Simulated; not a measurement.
# C10H22FeO4 (Fe(mmp)2) (triplet): what the fields show

Input

```
crystal:
  periodic: [false, false, false]
  atoms:
    - {symbol: Fe, position_ang: [-0.023590, 0.040644, 0.033576]}
    - {symbol: O, position_ang: [0.664348, -0.758396, 1.544521]}
    - {symbol: C, position_ang: [2.013938, -0.470236, 1.789755]}
    - {symbol: C, position_ang: [2.906596, -1.458924, 1.025265]}
    - {symbol: C, position_ang: [2.284006, -0.544431, 3.293350]}
    - {symbol: C, position_ang: [2.280117, 0.960599, 1.295303]}
    - {symbol: O, position_ang: [1.607230, 1.058596, 0.021501]}
    - {symbol: C, position_ang: [1.742043, 2.293575, -0.676812]}
    - {symbol: H, position_ang: [2.609781, -2.483956, 1.294511]}
    - {symbol: H, position_ang: [2.759520, -1.337920, -0.059910]}
    - {symbol: H, position_ang: [3.977856, -1.326096, 1.254855]}
    - {symbol: H, position_ang: [2.098865, -1.572743, 3.640014]}
    - {symbol: H, position_ang: [1.590376, 0.122779, 3.828987]}
    - {symbol: H, position_ang: [3.321235, -0.271272, 3.550273]}
    - {symbol: H, position_ang: [3.352733, 1.187559, 1.148351]}
    - {symbol: H, position_ang: [1.835414, 1.706835, 1.981519]}
    - {symbol: H, position_ang: [1.064298, 2.224009, -1.537920]}
    - {symbol: H, position_ang: [2.791353, 2.425425, -0.992606]}
    - {symbol: H, position_ang: [1.438926, 3.133446, -0.026416]}
    - {symbol: O, position_ang: [-0.740191, 0.889066, -1.436576]}
    - {symbol: C, position_ang: [-1.921582, 0.311120, -1.921203]}
    - {symbol: C, position_ang: [-1.584970, -0.818072, -2.906295]}
    - {symbol: C, position_ang: [-2.772939, 1.386805, -2.597464]}
    - {symbol: C, position_ang: [-2.686669, -0.260156, -0.716666]}
    - {symbol: O, position_ang: [-1.689711, -0.916488, 0.095894]}
    - {symbol: C, position_ang: [-2.157863, -1.577167, 1.268637]}
    - {symbol: H, position_ang: [-0.925801, -0.417332, -3.691270]}
    - {symbol: H, position_ang: [-1.041181, -1.622561, -2.385749]}
    - {symbol: H, position_ang: [-2.484177, -1.247328, -3.380763]}
    - {symbol: H, position_ang: [-2.223060, 1.786723, -3.463245]}
    - {symbol: H, position_ang: [-2.948685, 2.217413, -1.895750]}
    - {symbol: H, position_ang: [-3.743121, 0.998132, -2.949816]}
    - {symbol: H, position_ang: [-3.462075, -0.999174, -0.992726]}
    - {symbol: H, position_ang: [-3.145217, 0.549799, -0.117310]}
    - {symbol: H, position_ang: [-1.257329, -1.891439, 1.812656]}
    - {symbol: H, position_ang: [-2.782880, -2.440021, 0.980547]}
    - {symbol: H, position_ang: [-2.747571, -0.878808, 1.888974]}
basis:
  gaussian: {orbitals: def2-TZVP, fitting: {mean_field: def2-universal-jkfit}, initial_orbitals: start.molden}
magnetization: {spin_polarized: true, initial_magnetization: 2}
hamiltonian: {xc: pbe0, dispersion: d4}
scf: {omitted_lower_state_checks: [starts]}
output: {orbitals: {seedname: orbitals}}
```

Launched as:

```sh
dft run in.yaml --threads 2 --pin off --events-out ev --progress --plain --max-ram 32768MiB --backend cuda --devices 0, --max-vram 18GiB
```

Geometry: r2SCAN-D4/def2-SVP.

The calculation used UKS PBE0-D4/def2-TZVP.

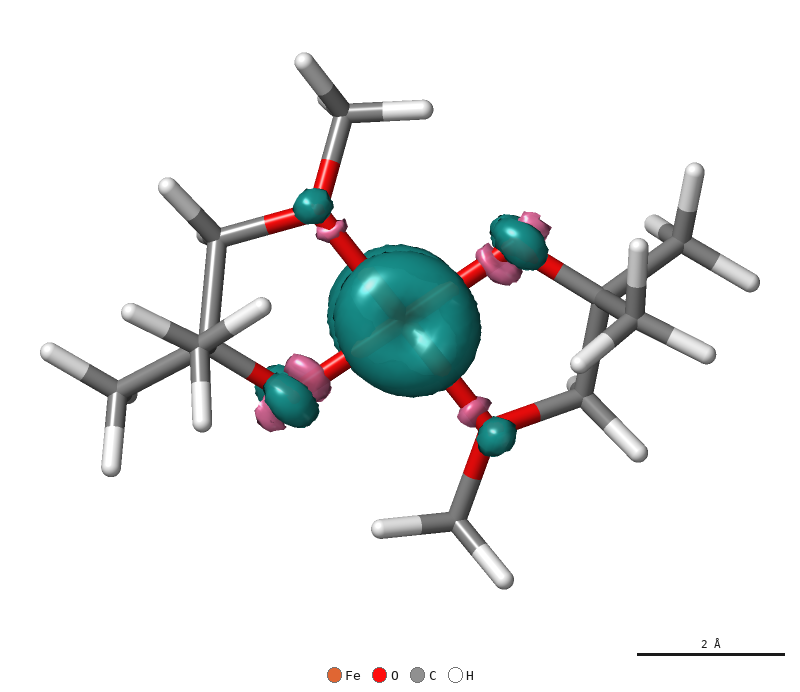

Figure 1. Isosurfaces of the spin density (α minus β) at +0.03 (teal) and −0.03 e/Å³ (pink), seen across its widest extent.

**Where is the unpaired spin?**

The unpaired spin (2 electrons) lies mostly on Fe1 (about 1.9), in electrons by Hirshfeld's partition.

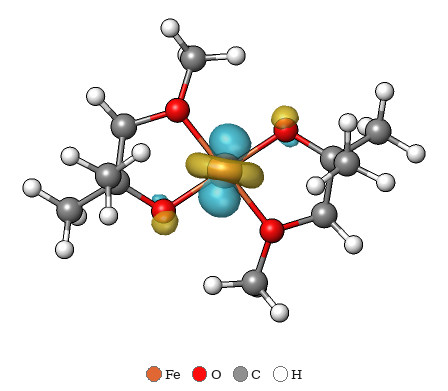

Figure 2. The HOMO−1 (β) at ±0.2 Å⁻³ᐟ² (yellow and cyan are the two phases), seen across its widest extent.

**What is the character of this orbital?**

Its weight (Hirshfeld) is mainly on Fe1 (about 85 %). Its energy is −5.31 eV.

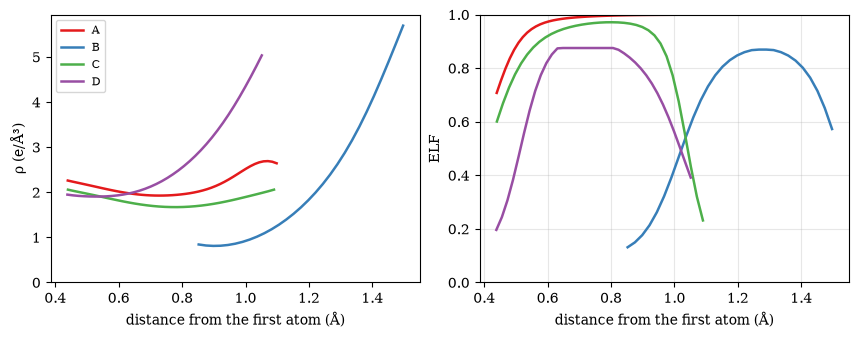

Figure 3. Electron density and electron localisation function along straight lines between neighbouring atoms. The curves leave out the atomic cores.

**Which curve belongs to which contact (C–C, C–H, C–O and Fe–O)? The first atom named is at distance zero.**

Curve A: C–H (1.10 Å): ρ at the midpoint is about 2.1 e/Å³; the ELF climbs to about 1 towards the hydrogen, as it does in any bond to H (an ordinary covalent bond to hydrogen). Curve B: Fe–O (1.84 Å): ρ is about 0.82 e/Å³ halfway; the ELF peaks at about 0.85 in the valence shell of O, 0.6 Å from its nucleus, and is about 0.20 at the midpoint. Curve C: C–C (1.53 Å): ρ at the midpoint is about 1.7 e/Å³; the ELF peaks at about 1 between the atoms: localised, covalent bonding. Curve D: C–O (1.40 Å): ρ is about 2.1 e/Å³ halfway, with its minimum of 1.9 e/Å³ about 0.5 Å from C; the ELF peaks at about 0.90 between the atoms; a polar covalent bond.

Timing: the PBE0-D4/def2-TZVP single point behind this (37 atoms in its input) took 21 s (wall time) on one NVIDIA H100 GPU, with 2 threads of AMD EPYC 7R13. The host and GPU were shared, and the program was a development build.
